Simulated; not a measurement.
# Si4H7F: geometry optimisation

Aim: relax Si4H7F at this level.

Computed with an electronic-structure code. Level: RKS B3LYP-D4/def2-SVP.

**1. The system as given**

SMILES `F[SiH]1[SiH2][SiH2][SiH2]1`, 12 atoms, charge 0, spin multiplicity 1.

Atoms are counted from 1 here; the program's logs count them from 0.

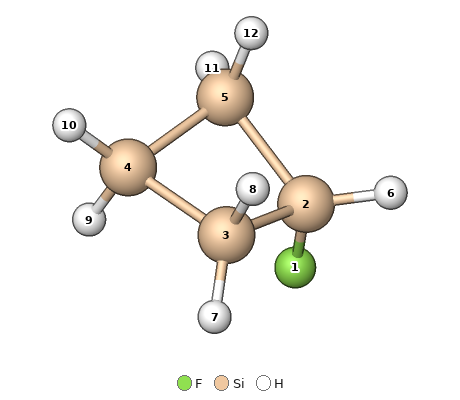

The starting geometry (fluorine green, silicon light orange, hydrogen white); atoms are numbered from 1 in the order of the file.

As a file:

```xyz
12
FH7Si4
F    -1.99266    0.87589    1.57985
Si   -1.36420   -0.44097    0.80404
Si    0.96943   -0.59795    1.22278
Si    1.26703    0.88811   -0.60179
Si   -0.81462    0.11852   -1.43871
H    -2.27252   -1.60735    1.09856
H     1.53201   -0.25803    2.57684
H     1.42535   -1.97800    0.81345
H     1.12184    2.30958   -0.12216
H     2.49706    0.76282   -1.45991
H    -1.69626    1.03896   -2.23931
H    -0.59534   -1.16688   -2.19994
```

**2. Relaxation**

Input file input.yaml:

```yaml
crystal:
  periodic: [false, false, false]
  atoms:
    - { symbol: F, position_ang: [-1.992664, 0.875891, 1.579854] }
    - { symbol: Si, position_ang: [-1.3642, -0.440973, 0.80404] }
    - { symbol: Si, position_ang: [0.969426, -0.597953, 1.222781] }
    - { symbol: Si, position_ang: [1.267028, 0.888111, -0.601794] }
    - { symbol: Si, position_ang: [-0.814621, 0.118522, -1.438707] }
    - { symbol: H, position_ang: [-2.272521, -1.607347, 1.098558] }
    - { symbol: H, position_ang: [1.532012, -0.25803, 2.576842] }
    - { symbol: H, position_ang: [1.425345, -1.978003, 0.813453] }
    - { symbol: H, position_ang: [1.121845, 2.309577, -0.122161] }
    - { symbol: H, position_ang: [2.49706, 0.762825, -1.459913] }
    - { symbol: H, position_ang: [-1.696265, 1.03896, -2.239308] }
    - { symbol: H, position_ang: [-0.595344, -1.166881, -2.199944] }
basis:
  gaussian: { orbitals: def2-SVP }
hamiltonian:
  xc: { name: B3LYP }
  dispersion: d4
output:
  forces: true
relax:
  f_tol: 0.003
  max_steps: 120
```

Run with:

```console
$ dft run input.yaml --threads 1 --pin off --max-ram 2560MiB --backend cpu --events-out ev --progress --plain --runs-dir out
```

What it wrote:

```text
Warning: RAYON_NUM_THREADS=1 ignored (pool sized by the plan → 1); use --threads N
The last accepted step is kept in <dir> (removed where the run ends without a failure and the disk answers)
Engine: dft, x86_64-unknown-linux-gnu
Functional definition: B3LYP
  parameter a0 = 0.2
  parameter ax = 0.72
  parameter ac = 0.81
  exchange = (1 - a0 - ax)*slater_x + ax*b88_x + a0*exact_x
  correlation = (1 - ac)*vwn_rpa_c + ac*lyp_c
1217 factors; integrals over basis functions are off by at most 2.9e-4 eV
mean field evaluation 1: about -34330.6592 eV, gradient 3.1e1 eV
mean field evaluation 2: about -34328.4145 eV, gradient 5.1e1 eV
mean field evaluation 4: about -34332.4040 eV, gradient 1.1e0 eV
mean field evaluation 8: about -34332.4054 eV, gradient 1.3e-2 eV
mean field -34332.40542792 eV, -1261.6926281359 hartree, gradient 2.7e-5 eV, S^2 0.000000; 0 other end points of the search recorded, 0 dependent functions left out
the calculation of the forces begins
reference -34332.40573258 eV, -1261.6926393318 hartree; 36, 36 occupied and 85, 85 virtual orbitals, 1217 factors
relax step   1: F+E_penalty+E_count = -34333.01832010 eV  Δ(F+E_penalty+E_count) = +0.000e0 eV  max|allowed force component| = 2.718e-1 eV/Å  Δτ_max = 0.0000 Å  (23 SCF iters, accepted)
these checks for a lower state are left out or cut short: starts, cluster_reference, orbital_swaps, neighbouring_geometries, increment
1217 factors; integrals over basis functions are off by at most 2.9e-4 eV
mean field evaluation 16: about -34332.4196 eV, gradient 3.1e-3 eV
mean field -34332.41707943 eV, -1261.6930563208 hartree, gradient 1.2e-5 eV, S^2 0.000000; 0 other end points of the search recorded, 0 dependent functions left out
the calculation of the forces begins
reference -34332.41738290 eV, -1261.6930674732 hartree; 36, 36 occupied and 85, 85 virtual orbitals, 1217 factors
relax step   2: F+E_penalty+E_count = -34333.03088526 eV  Δ(F+E_penalty+E_count) = -1.257e-2 eV  max|allowed force component| = 1.434e-1 eV/Å  Δτ_max = 0.0209 Å  (23 SCF iters, accepted)
these checks for a lower state are left out or cut short: starts, cluster_reference, orbital_swaps, neighbouring_geometries, increment
1217 factors; integrals over basis functions are off by at most 2.9e-4 eV
mean field -34332.41840003 eV, -1261.6931048522 hartree, gradient 1.4e-5 eV, S^2 0.000000; 0 other end points of the search recorded, 0 dependent functions left out
the calculation of the forces begins
reference -34332.41870323 eV, -1261.6931159946 hartree; 36, 36 occupied and 85, 85 virtual orbitals, 1217 factors
relax step   3: F+E_penalty+E_count = -34333.03218868 eV  Δ(F+E_penalty+E_count) = -1.303e-3 eV  max|allowed force component| = 4.470e-2 eV/Å  Δτ_max = 0.0184 Å  (23 SCF iters, accepted)
these checks for a lower state are left out or cut short: starts, cluster_reference, orbital_swaps, neighbouring_geometries, increment
1217 factors; integrals over basis functions are off by at most 2.9e-4 eV
mean field -34332.42047511 eV, -1261.6931811100 hartree, gradient 1.4e-5 eV, S^2 0.000000; 0 other end points of the search recorded, 0 dependent functions left out
the calculation of the forces begins
reference -34332.42077869 eV, -1261.6931922663 hartree; 36, 36 occupied and 85, 85 virtual orbitals, 1217 factors
relax step   4: F+E_penalty+E_count = -34333.03358661 eV  Δ(F+E_penalty+E_count) = -1.398e-3 eV  max|allowed force component| = 2.747e-2 eV/Å  Δτ_max = 0.0401 Å  (22 SCF iters, accepted)
these checks for a lower state are left out or cut short: starts, cluster_reference, orbital_swaps, neighbouring_geometries, increment
1217 factors; integrals over basis functions are off by at most 2.9e-4 eV
mean field evaluation 32: about -34332.4211 eV, gradient 5.6e-4 eV
mean field -34332.42109971 eV, -1261.6932040637 hartree, gradient 2.0e-5 eV, S^2 0.000000; 0 other end points of the search recorded, 0 dependent functions left out
the calculation of the forces begins
reference -34332.42140346 eV, -1261.6932152260 hartree; 36, 36 occupied and 85, 85 virtual orbitals, 1217 factors
relax step   5: F+E_penalty+E_count = -34333.03380112 eV  Δ(F+E_penalty+E_count) = -2.145e-4 eV  max|allowed force component| = 3.463e-3 eV/Å  Δτ_max = 0.0111 Å  (21 SCF iters, accepted)
these checks for a lower state are left out or cut short: starts, cluster_reference, orbital_swaps, neighbouring_geometries, increment
1217 factors; integrals over basis functions are off by at most 2.9e-4 eV
mean field -34332.42142934 eV, -1261.6932161771 hartree, gradient 1.4e-5 eV, S^2 0.000000; 0 other end points of the search recorded, 0 dependent functions left out
the calculation of the forces begins
reference -34332.42173324 eV, -1261.6932273453 hartree; 36, 36 occupied and 85, 85 virtual orbitals, 1217 factors
relax step   6: F+E_penalty+E_count = -34333.03387599 eV  Δ(F+E_penalty+E_count) = -7.487e-5 eV  max|allowed force component| = 9.363e-3 eV/Å  Δτ_max = 0.0125 Å  (23 SCF iters, accepted)
these checks for a lower state are left out or cut short: starts, cluster_reference, orbital_swaps, neighbouring_geometries, increment
1217 factors; integrals over basis functions are off by at most 2.9e-4 eV
mean field -34332.42199678 eV, -1261.6932370301 hartree, gradient 1.4e-5 eV, S^2 0.000000; 0 other end points of the search recorded, 0 dependent functions left out
the calculation of the forces begins
reference -34332.42230085 eV, -1261.6932482045 hartree; 36, 36 occupied and 85, 85 virtual orbitals, 1217 factors
relax step   7: F+E_penalty+E_count = -34333.03393566 eV  Δ(F+E_penalty+E_count) = -5.966e-5 eV  max|allowed force component| = 5.538e-3 eV/Å  Δτ_max = 0.0187 Å  (23 SCF iters, accepted)
these checks for a lower state are left out or cut short: starts, cluster_reference, orbital_swaps, neighbouring_geometries, increment
1217 factors; integrals over basis functions are off by at most 2.9e-4 eV
mean field -34332.42198525 eV, -1261.6932366064 hartree, gradient 2.7e-5 eV, S^2 0.000000; 0 other end points of the search recorded, 0 dependent functions left out
the calculation of the forces begins
reference -34332.42228933 eV, -1261.6932477814 hartree; 36, 36 occupied and 85, 85 virtual orbitals, 1217 factors
relax step   8: F+E_penalty+E_count = -34333.03394248 eV  Δ(F+E_penalty+E_count) = -6.824e-6 eV  max|allowed force component| = 2.376e-3 eV/Å  Δτ_max = 0.0027 Å  (18 SCF iters, accepted)
1217 factors; integrals over basis functions are off by at most 2.9e-4 eV
mean field evaluation 64: about -34332.4220 eV, gradient 2.5e-5 eV
mean field -34332.42198525 eV, -1261.6932366064 hartree, gradient 2.7e-5 eV, S^2 0.000000; 1 other end points of the search recorded, 0 dependent functions left out
the calculation of the forces begins
reference -34332.42228933 eV, -1261.6932477814 hartree; 36, 36 occupied and 85, 85 virtual orbitals, 1217 factors
Total energy: -34333.03424657 eV, -1261.7157367949 hartree
Atom 0 at    -2.012658     0.811778     1.576163 Å, force     0.000591    -0.002252    -0.001366 eV/Å
Atom 1 at    -1.361580    -0.476216     0.792779 Å, force    -0.001924     0.000773     0.002376 eV/Å
Atom 2 at     0.969353    -0.584256     1.240653 Å, force     0.000228     0.000423     0.000887 eV/Å
Atom 3 at     1.276336     0.869805    -0.613055 Å, force     0.000565    -0.000951    -0.000131 eV/Å
Atom 4 at    -0.827266     0.137385    -1.439596 Å, force    -0.000569     0.001027    -0.000363 eV/Å
Atom 5 at    -2.240898    -1.651190     1.066013 Å, force     0.001513     0.001912    -0.000826 eV/Å
Atom 6 at     1.481896    -0.182923     2.582566 Å, force    -0.000297    -0.000548    -0.000356 eV/Å
Atom 7 at     1.469650    -1.951670     0.896389 Å, force     0.000103    -0.000502     0.000077 eV/Å
Atom 8 at     1.187732     2.293744    -0.170186 Å, force     0.000003     0.000984     0.000119 eV/Å
Atom 9 at     2.482276     0.684222    -1.471252 Å, force     0.000069     0.000301    -0.000212 eV/Å
Atom 10 at    -1.704335     1.096892    -2.170739 Å, force    -0.000031    -0.000635     0.000058 eV/Å
Atom 11 at    -0.643404    -1.102872    -2.256033 Å, force    -0.000250    -0.000533    -0.000263 eV/Å
Dipole moment:     0.135449    -0.177562    -0.138750 e Å
```

Run time: 62 s. Hardware: 1 thread of Intel Xeon Platinum 8259CL at 2.50GHz (Skylake/Cascade Lake), shared host; peak memory 0.33 GiB.

Step by step:

```csv
step,energy from step 1 (eV),largest force component (eV/Å)
1,0.0000,0.2718
2,-0.0126,0.1434
3,-0.0139,0.0447
4,-0.0153,0.0275
5,-0.0155,0.0035
6,-0.0156,0.0094
7,-0.0156,0.0055
8,-0.0156,0.0024
```

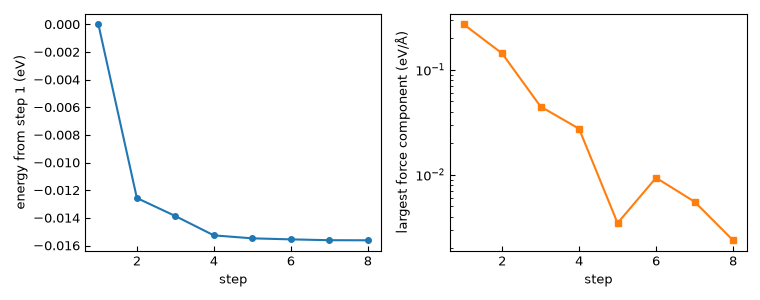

Energy and force, step by step.

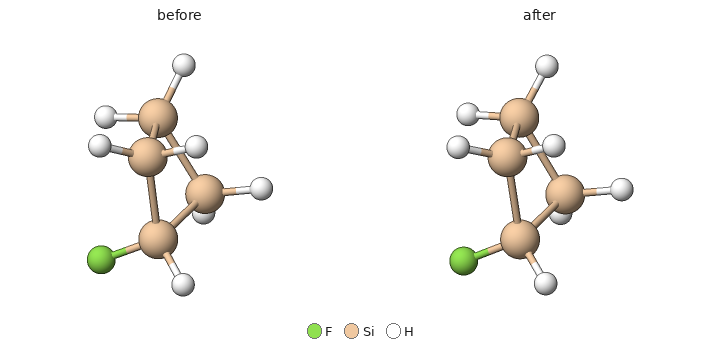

Before and after, at one scale.

Bond lengths before and after, largest changes first:

```csv
bond,before (Å),after (Å),change (Å)
Si2–H6,1.507,1.493,-0.015
Si3–H8,1.510,1.496,-0.014
Si5–H12,1.510,1.496,-0.014
Si3–H7,1.505,1.491,-0.014
Si5–H11,1.505,1.491,-0.014
Si4–H9,1.507,1.494,-0.013
Si4–H10,1.505,1.492,-0.013
F1–Si2,1.653,1.642,-0.010
```

**3. Summary of results**

| quantity | value |
| --- | --- |
| energy gained | 0.0156 eV |
| root mean square move | 0.071 Å |
| dipole moment | 1.26 D |

What this shows: Bond lengths: F1–Si2 1.642 Å, Si2–Si3 2.376 Å, Si2–Si5 2.376 Å, Si2–H6 1.493 Å, Si3–Si4 2.376 Å, Si3–H7 1.491 Å, Si3–H8 1.496 Å, Si4–Si5 2.376 Å, Si4–H9 1.494 Å, Si4–H10 1.492 Å, Si5–H11 1.491 Å, Si5–H12 1.496 Å. Angles: F1–Si2–Si3 109.6°, F1–Si2–Si5 109.6°, F1–Si2–H6 107.2°, Si3–Si2–Si5 88.2°, Si3–Si2–H6 120.5°, Si5–Si2–H6 120.5°, Si2–Si3–Si4 87.2°, Si2–Si3–H7 119.6°, Si2–Si3–H8 109.0°, Si4–Si3–H7 119.5°, Si4–Si3–H8 109.7°, H7–Si3–H8 109.8°, Si3–Si4–Si5 88.2°, Si3–Si4–H9 110.1°, Si3–Si4–H10 118.5°, Si5–Si4–H9 110.1°, Si5–Si4–H10 118.5°, H9–Si4–H10 109.7° and more. No frequencies were computed here.
